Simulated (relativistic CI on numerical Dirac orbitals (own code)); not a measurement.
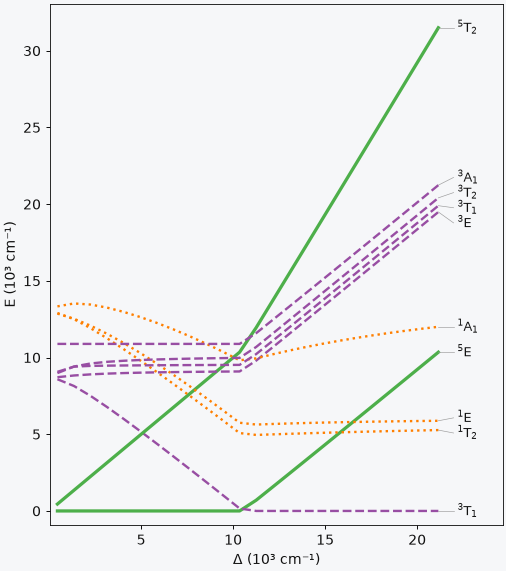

Energies of the terms of d⁴ in an octahedral field as Δ is swept, with B = 450 cm⁻¹, C = 1,710 cm⁻¹. Parametric ligand-field model of a d shell (Racah B and C, crystal field, no spin-orbit coupling), computed by exact diagonalisation. Parity subscripts are left off.

Describe the ground state along the sweep.

Answer. The ground state changes: ⁵E from Δ = 450 cm⁻¹, then ³T₁ from Δ = 11,250 cm⁻¹. This is a change of spin, from S = 2.0 to S = 1.0, between Δ = 10,350 cm⁻¹ and Δ = 11,250 cm⁻¹. At Δ = 11,250 cm⁻¹ the lowest spin-allowed transitions from ³T₁ go to ³E at 9,800 cm⁻¹ (1020 nm), ³T₁ at 10,200 cm⁻¹ (978 nm) and ³T₂ at 10,700 cm⁻¹ (935 nm).
